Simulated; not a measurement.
**Geometry relaxation of Ag**

Ag (Fm-3m, 1 atom in the cell), computed with DFT, PBE, PAW with the program's default frozen-core files, scalar-relativistic, no spin polarisation.

The structure was built on a prototype by a generator; it need not be a known phase. It belongs to a series of runs on one base structure; here: bulk cell relaxed. Figures and captions count atoms from 1; the log counts them from 0 in places.

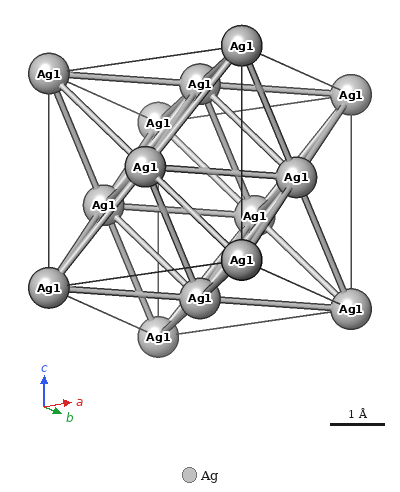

Fig. 1: The structure as given in the input (ball-and-stick view of the cell 4 times as large as that of the calculation, set on its symmetry axes, seen at an oblique angle; atoms are numbered from 1 in the order of the input).

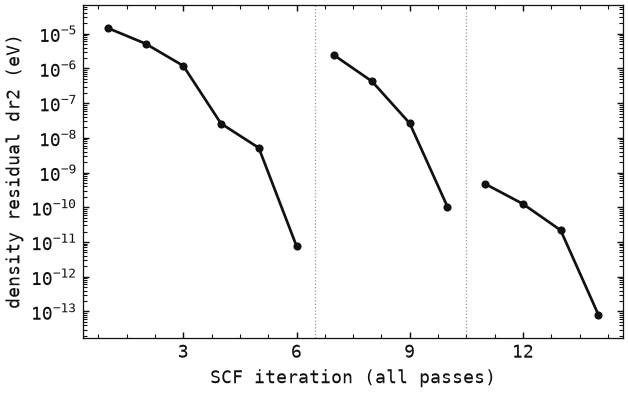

Fig. 2: Convergence of the self-consistent field: density residual dr2 against the SCF iteration. The dotted lines part the SCF passes of the relaxation: geometry steps, rejected trials and re-solves on a re-selected basis. The passes take 6, 4 and 4 iterations.

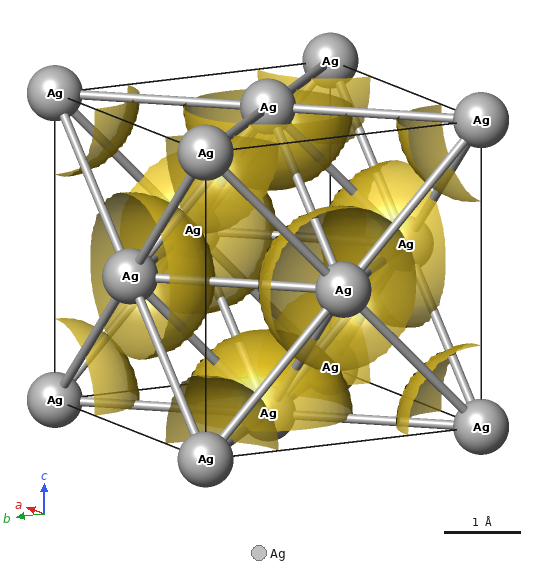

Fig. 3: Isosurface of the valence charge density (pseudo) at 0.4 e/Å³ (yellow), seen at an oblique angle. Sticks mark near contacts. The outline is the cell set on symmetry axes. At this value the density breaks into separate islands; it holds about 85 % of the electrons treated as valence (semicore included). It is pinched off along the Ag–Ag (2.93 Å) contacts. On the grid the lowest density along these lines, outside the cores, is 0.19 e/Å³ (Ag–Ag, 2.93 Å). Core electrons are frozen (PAW), so the fields are smoothed inside the atomic spheres.

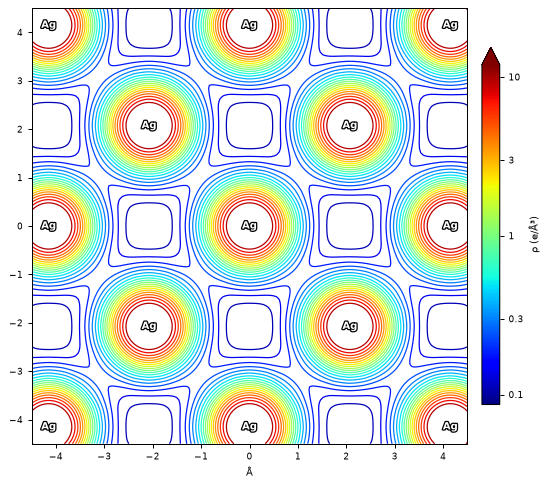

Fig. 4: Valence pseudo-density on the (001) plane of the conventional cell. Ag–Ag (2.93 Å): ρ at the midpoint is about 0.19 e/Å³. Away from the nuclei the density in this plane falls to 0.09 e/Å³ at its lowest.

These pictures come from the run below.

**The input**
```yaml
crystal:
  lattice:
    - [0.0, 2.0734371548, 2.0734371548]
    - [2.0734371548, 0.0, 2.0734371548]
    - [2.0734371548, 2.0734371548, 0.0]
  atoms:
    - { symbol: Ag, position: [0.0, 0.0, 0.0] }
kpoints:
  mp_grid: { grid: [18, 18, 18] }
scf:
  occupations: { method: fermi_dirac, width: 0.08 }
hamiltonian:
  xc: pbe
  pseudopotentials: { kind: paw }
output:
  forces: true
  stress: true
  write_density: true
  write_potential: true
  elf: true
  volumetric_format: npy
relax:
  f_tol: 0.005
  max_steps: 40
  cell: {}
```

Launched with:
```bash
dft run input.yaml --threads 2 --pin off --max-ram 4096MiB --backend cpu --events-out ev --progress --plain --runs-dir out
```

**What the program printed**
```
Engine: dft, x86_64-unknown-linux-gnu
Pseudopotentials: kind: paw
Pseudopotential: Ag, paw, valence charge 19, recommended cutoff 420 eV (normal), Ag.paw
Functional definition: PBE
  parameter kappa = 0.804
  parameter beta = 0.06672455060314922
  exchange = pbe_x(kappa = kappa, mu = beta*pi^2/3)
  correlation = pbe_c(beta = beta)
Crystal: 1 atoms, lattice volume = 17.828 Å³
Basis set: ecut = 420 eV, 339 PW (Γ), exchange–correlation on 40×40×40 points (8 copies of the dense FFT grid, shifted against one another)
Bands: 14, of which v1, the nominal top of the filled ones, is band 10 counted from 1 (9 counted from 0)
Symmetry: 48 space group operations
Space group: Fm-3m (ITA 225), of the structure as read, at distance tolerance 2.6e-5 Å
k-points: 195 of 5832
Non-local potential: Ag, projectors of the file, l = 0: 3, l = 1: 2, l = 2: 2, l = 3: 1
PAW form: soft (Blöchl's): semilocal exchange-correlation on the pseudo side does not see the compensation charge
PAW one-centre angular grid: Ag, 590 points (default); XC on 64 Gauss nodes
Initial density: superposition of atomic densities (neutral atoms: chi_scale 0, normalization atom), corrected by the library's trained network
Initial wavefunctions: pseudopotential atomic-orbital guess
Functional: x = pbe(κ = 0.804, μ = 0.2195149727645171), c = pbe(β = 0.06672455060314922)
SCF iter   1: F=—  HF=-7590.558145 eV  |F-HF|=—  |Δ(HF+E_count)|=         —  Δρ=7.70e-4  dr2=1.46e-5  ethr=1.77e-3  ⟨swp⟩=4.7  Hψ=13683  notcnv=0
preconditioner: auto → none  [metal: Δε(μ)=0.142 eV  Ē_g=15.819 eV  σ=0.080 eV  W_gap=0.41  n_scr=8 (ndim 8)  ℏωp=29.2 eV  f_vac=0.000  D(μ)=0.22/eV (n_scr^D=0)  sad-step TF]
SCF iter   2: F=—  HF=-7590.558342 eV  |F-HF|=—  |Δ(HF+E_count)|=   1.98e-4  Δρ=4.33e-4  dr2=5.17e-6  ethr=7.67e-8  ⟨swp⟩=2.2  Hψ=6219  notcnv=0
SCF iter   3: F=—  HF=-7590.558381 eV  |F-HF|=—  |Δ(HF+E_count)|=   3.86e-5  Δρ=8.58e-5  dr2=1.19e-6  ethr=2.72e-8  ⟨swp⟩=2.0  Hψ=3796  notcnv=0
iter 4 did not close the SCF: its close was put off for the readings that it lacked (scf_convergence_deferred on its scf_iter line)
SCF iter   4: F=-7590.558381 eV  HF=-7590.558381 eV  |F-HF|=5.35e-8  |Δ(HF+E_count)|=   3.21e-7  Δρ=1.96e-5  dr2=2.58e-8  ethr=6.28e-9  ⟨swp⟩=2.2  Hψ=3714  notcnv=0
iter 5 did not close the SCF: its close was put off for the readings that it lacked (scf_convergence_deferred on its scf_iter line)
SCF iter   5: F=-7590.558381 eV  HF=-7590.558381 eV  |F-HF|=9.29e-10  |Δ(HF+E_count)|=   5.67e-8  Δρ=6.43e-6  dr2=5.16e-9  ethr=1.36e-10  ⟨swp⟩=2.1  Hψ=3600  notcnv=0
SCF iter   6: F=-7590.558381 eV  HF=-7590.558381 eV  |F-HF|=3.64e-12  |Δ(HF+E_count)|=   1.20e-9  Δρ=2.10e-7  dr2=7.65e-12  ethr=2.71e-11  ⟨swp⟩=4.1  Hψ=12704  notcnv=0
SCF 1 converged in 6 iterations: F = -7590.558381 eV  dr2 = 7.65e-12
  greatest PAW one-centre occupation: 1.000 electrons in one spin orbital (limit 2), on the Ag atom at site 0 (counted from 0), in its partial waves of l = 0
relax step   1: F+E_penalty+E_count = -7590.55838069 eV  Δ(F+E_penalty+E_count) = +0.000e0 eV  max|allowed force component| = 0.000e0 eV/Å  Δτ_max = 0.0000 Å  P = +0.059 GPa  Ω = 17.828 Å³  (6 SCF iters, accepted)
Crystal: 1 atoms, lattice volume = 17.848 Å³
Initial density: handed on by an earlier stage of this run
Initial wavefunctions: those handed on with the density
iter 1 solved again at ethr=9.45e-9 eV; its pass at ethr=3.10e-3 eV (dr2=1.80e-6 eV) is discarded
SCF iter   1: F=—  HF=-7590.558374 eV  |F-HF|=—  |Δ(HF+E_count)|=         —  Δρ=1.08e-4  dr2=2.39e-6  ethr=9.45e-9  ⟨swp⟩=2.1  Hψ=17363  notcnv=0
preconditioner: auto → none  [metal: Δε(μ)=0.141 eV  Ē_g=15.810 eV  σ=0.080 eV  W_gap=0.41  n_scr=8 (ndim 8)  ℏωp=29.2 eV  f_vac=0.000  D(μ)=0.22/eV (n_scr^D=0)]
SCF iter   2: F=—  HF=-7590.558374 eV  |F-HF|=—  |Δ(HF+E_count)|=   6.36e-8  Δρ=6.52e-5  dr2=4.25e-7  ethr=9.45e-9  ⟨swp⟩=2.1  Hψ=3953  notcnv=0
SCF iter   3: F=—  HF=-7590.558374 eV  |F-HF|=—  |Δ(HF+E_count)|=   1.34e-7  Δρ=1.67e-5  dr2=2.63e-8  ethr=2.24e-9  ⟨swp⟩=2.3  Hψ=4048  notcnv=0
SCF iter   4: F=-7590.558374 eV  HF=-7590.558374 eV  |F-HF|=5.82e-11  |Δ(HF+E_count)|=   5.14e-9  Δρ=1.33e-6  dr2=1.04e-10  ethr=4.64e-11  ⟨swp⟩=6.0  Hψ=11675  notcnv=0
SCF 2 converged in 4 iterations: F = -7590.558374 eV  dr2 = 1.04e-10
relax step   2: F+E_penalty+E_count = -7590.55837352 eV  Δ(F+E_penalty+E_count) = +7.171e-6 eV  max|allowed force component| = 0.000e0 eV/Å  Δτ_max = 0.0000 Å  P = -0.044 GPa  Ω = 17.848 Å³  energy of the carried Pulay correction = -8.131e-6 eV  (4 SCF iters, dr2 threshold 8.81e-9 eV, accepted)
Initial wavefunctions: pseudopotential atomic-orbital guess (no wavefunctions were taken with the density)
iter 1 solved again at ethr=2.84e-9 eV; its pass at ethr=3.10e-3 eV (dr2=5.39e-7 eV) is discarded
SCF iter   1: F=—  HF=-7590.558381 eV  |F-HF|=—  |Δ(HF+E_count)|=         —  Δρ=3.23e-6  dr2=4.71e-10  ethr=2.84e-9  ⟨swp⟩=3.1  Hψ=21421  notcnv=0
preconditioner: auto → none  [metal: Δε(μ)=0.141 eV  Ē_g=15.809 eV  σ=0.080 eV  W_gap=0.41  n_scr=8 (ndim 8)  ℏωp=29.2 eV  f_vac=0.000  D(μ)=0.22/eV (n_scr^D=0)]
SCF iter   2: F=—  HF=-7590.558382 eV  |F-HF|=—  |Δ(HF+E_count)|=   5.93e-7  Δρ=1.26e-6  dr2=1.25e-10  ethr=2.48e-12  ⟨swp⟩=2.0  Hψ=4586  notcnv=0
SCF iter   3: F=—  HF=-7590.558382 eV  |F-HF|=—  |Δ(HF+E_count)|=  1.46e-11  Δρ=6.23e-7  dr2=2.18e-11  ethr=1.00e-12  ⟨swp⟩=2.1  Hψ=3711  notcnv=0
SCF iter   4: F=-7590.558382 eV  HF=-7590.558382 eV  |F-HF|=2.73e-12  |Δ(HF+E_count)|=  2.73e-12  Δρ=5.52e-8  dr2=8.03e-14  ethr=1.00e-12  ⟨swp⟩=4.8  Hψ=9523  notcnv=0
SCF 3 converged in 4 iterations: F = -7590.558382 eV  dr2 = 8.03e-14
relax step   3: F+E_penalty+E_count = -7590.55838165 eV  Δ(F+E_penalty+E_count) = -8.121e-6 eV  max|allowed force component| = 0.000e0 eV/Å  Δτ_max = 0.0000 Å  P = -0.044 GPa  Ω = 17.848 Å³  stress off target by 4.44e-2 GPa  SCF on the basis re-selected at this cell (its energy is not comparable with the rows above)  (4 SCF iters)
basis re-selected at this cell: Δ(F+E_penalty+E_count) = -8.121e-6 eV, ΔP = -0.000 GPa vs the last step (what re-selecting the basis moved, of the pressure what is left beyond the Pulay correction that the steps carried, after the strain that the cell walked since its last selection, with what the two solves' SCF thresholds leave and, on support functions, any second-order correction that the steps lacked; it is no measure of the basis error at this ecutwfc). This SCF's stress stands 4.44e-2 GPa from its target on what of the cell is left free (relax.cell.stress_tol is 5.00e-2 GPa) and its largest allowed force component is 0.00e0 eV/Å (relax.f_tol is 5.00e-3 eV/Å): within both
SCF converged after 4 iterations
Free energy (F): -7590.558382 eV
Harris-Foulkes:  -7590.558382 eV  (|F-HF|=2.73e-12)
Internal energy: -7590.553616 eV  (E = F + TS)
E sigma→0 (E₀):  -7590.555999 eV
Entropy (-TS):   -0.004766 eV (-4.766 meV/atom)
Fermi energy:    16.339560 eV
--- Per-component energies (eV) ---
  E_band       = -250.865080
  E_kinetic    = 526.973052
  E_local      = -2264.865863  (includes V_loc(G=0)·N_el)
  E_nonlocal   = 80.045322
  E_hartree    = 1026.602199
  E_xc         = -184.720126
  E_vxc        = -234.693009  (∫ρ·V_xc dr)
  E_paw        = -3902.020367  (= ΣΔE_a)
  E_vpaw       = -411.529311  (= ΣTr[D̂ρ^β])
  E_aug_tail   = 0.000328  (compensation charges beyond the density's cutoff)
  E_ewald      = -2872.568161
  E_smearing   = -0.004766  (= −TS)
  E_closure    = -0.000000  (closes the sum)
  Σ components = -7590.558382   (vs F -7590.558382, Δ=0.00e0)
--- Forces (eV/Å), atoms counted from 1 ---
  atom   1  Ag     0.00000000     0.00000000    -0.00000000
  max |Σ_I F_I| component: 9.86e-32 eV/Å
--- Stress (GPa, compression-positive) ---
       -0.044397      -0.000000      -0.000000
        0.000000      -0.044397      -0.000000
        0.000000      -0.000000      -0.044397
  P = ⅓ Tr σ = -0.0444 GPa (-0.444 kbar)
--- Band table (eV; the first three rows and the last of 195) ---
  k-point 0: bands = ["-75.4971", "-38.9026", "-38.9026", "-38.9026", "8.8987", "11.7255", "11.7255", "11.7255", "12.6831", "12.6831", "32.1410", "35.4608", "35.4608", "35.4608"]
  k-point 1: bands = ["-75.4967", "-38.9068", "-38.9033", "-38.9033", "8.9922", "11.7049", "11.7507", "11.7507", "12.6736", "12.6736", "32.1490", "34.6436", "35.4899", "35.4899"]
  k-point 2: bands = ["-75.4955", "-38.9187", "-38.9051", "-38.9051", "9.2625", "11.6573", "11.8162", "11.8162", "12.6550", "12.6550", "31.8222", "33.3302", "35.5554", "35.5554"]
  k-point 194: bands = ["-75.4789", "-39.0008", "-38.9874", "-38.9561", "10.8846", "11.2456", "11.7362", "12.7253", "13.6141", "21.4748", "22.8027", "23.0032", "24.3531", "37.5278"]
--- Relaxed structure (2 steps of the walk, 2 accepted, 1 SCFs on fresh bases) ---
  F+E_penalty+E_count = -7590.55838165 eV   max|allowed force component| = 0.000e0 eV/Å   (the final SCF, on the basis selected at the relaxed cell)
  cell:  # Å, volume = 17.8482 Å³
    - [-6.369215041119491e-36, 2.074220600398482, 2.074220600398482]
    - [2.074220600398482, -1.9107645123358464e-35, 2.074220600398482]
    - [2.074220600398482, 2.074220600398482, 2.5476860164477947e-35]
  atoms:
    - { symbol: Ag, position: [0.0, 0.0, 0.0] }
```

**File rho_z.tsv**
```
# z_ang	rho[e/angstrom^3]
# format = dft-planar-average/11
# lattice	-0.000000000	2.074220600	2.074220600
# lattice	2.074220600	-0.000000000	2.074220600
# lattice	2.074220600	2.074220600	0.000000000
# sites	1
# site	47	0.000000000	0.000000000	0.000000000
0.000000	2.547043e0
0.146670	2.423538e0
0.293339	2.088749e0
0.440009	1.632836e0
0.586678	1.162368e0
0.733348	7.636813e-1
0.880017	4.809929e-1
1.026687	3.133111e-1
1.173356	2.283245e-1
1.320026	1.892950e-1
1.466695	1.774097e-1
1.613365	1.892950e-1
1.760035	2.283245e-1
1.906704	3.133111e-1
2.053374	4.809929e-1
2.200043	7.636813e-1
2.346713	1.162368e0
2.493382	1.632836e0
2.640052	2.088749e0
2.786721	2.423538e0
```

**File v_z.tsv**
```
# z_ang	v_es[eV]	v_tot[eV]
# format = dft-planar-average/11
# xc	pbe
# density_cutoff_ev	1680
# datasets	Ag=:simpson_from_first_knot:soft
# lattice	-0.000000000	2.074220600	2.074220600
# lattice	2.074220600	-0.000000000	2.074220600
# lattice	2.074220600	2.074220600	0.000000000
# sites	1
# site	47	0.000000000	0.000000000	0.000000000
0.000000	4.283379e0	-1.043355e1
0.146670	4.575309e0	-9.997981e0
0.293339	5.436140e0	-8.720086e0
0.440009	6.813272e0	-6.695737e0
0.586678	8.605665e0	-4.085872e0
0.733348	1.065925e1	-1.117058e0
0.880017	1.278444e1	1.936786e0
1.026687	1.475743e1	4.749061e0
1.173356	1.630416e1	6.942483e0
1.320026	1.718439e1	8.233941e0
1.466695	1.743310e1	8.629369e0
1.613365	1.718439e1	8.233941e0
1.760035	1.630416e1	6.942483e0
1.906704	1.475743e1	4.749061e0
2.053374	1.278444e1	1.936786e0
2.200043	1.065925e1	-1.117058e0
2.346713	8.605665e0	-4.085872e0
2.493382	6.813272e0	-6.695737e0
2.640052	5.436140e0	-8.720086e0
2.786721	4.575309e0	-9.997981e0
```

**Trajectory as extended XYZ (Å, eV, eV/Å), 3 frames, from step=1 to step=3**
```
1
Lattice="0.0000 2.0734 2.0734 2.0734 0.0000 2.0734 2.0734 2.0734 0.0000" Properties=species:S:1:pos:R:3:forces:R:3 step=1 energy=-7590.55838 pressure_GPa=0.06
Ag    0.0000    0.0000    0.0000    0.0000   0.0000   0.0000
1
Lattice="0.0000 2.0742 2.0742 2.0742 0.0000 2.0742 2.0742 2.0742 0.0000" Properties=species:S:1:pos:R:3:forces:R:3 step=2 energy=-7590.55837 pressure_GPa=-0.04
Ag    0.0000    0.0000    0.0000    0.0000   0.0000   0.0000
1
Lattice="0.0000 2.0742 2.0742 2.0742 0.0000 2.0742 2.0742 2.0742 0.0000" Properties=species:S:1:pos:R:3:forces:R:3 step=3 energy=-7590.55838 pressure_GPa=-0.04
Ag    0.0000    0.0000    0.0000    0.0000   0.0000   0.0000
```

**Summary**

| quantity | value |
| --- | --- |
| outcome | converged |
| space group (tolerance 0.01 Å) | Fm-3m (225) |
| electrons treated | 19 |
| free energy | −7590.5584 eV |
| Fermi energy | 16.340 eV |
| pressure | −0.04 GPa |
| final volume | 17.85 Å³ |
| largest force (length of the vector) at the end | under 0.001 eV/Å |
| final cell | a = 2.933 Å, b = 2.933 Å, c = 2.933 Å, α = 60.00°, β = 60.00°, γ = 60.00° |
| hardware | 2 threads of Intel Xeon (Granite Rapids), 64 GiB of memory available, shared host |
| wall time | 2.4 s (CPU time 3.9 s) |
| peak memory | 0.36 GiB |
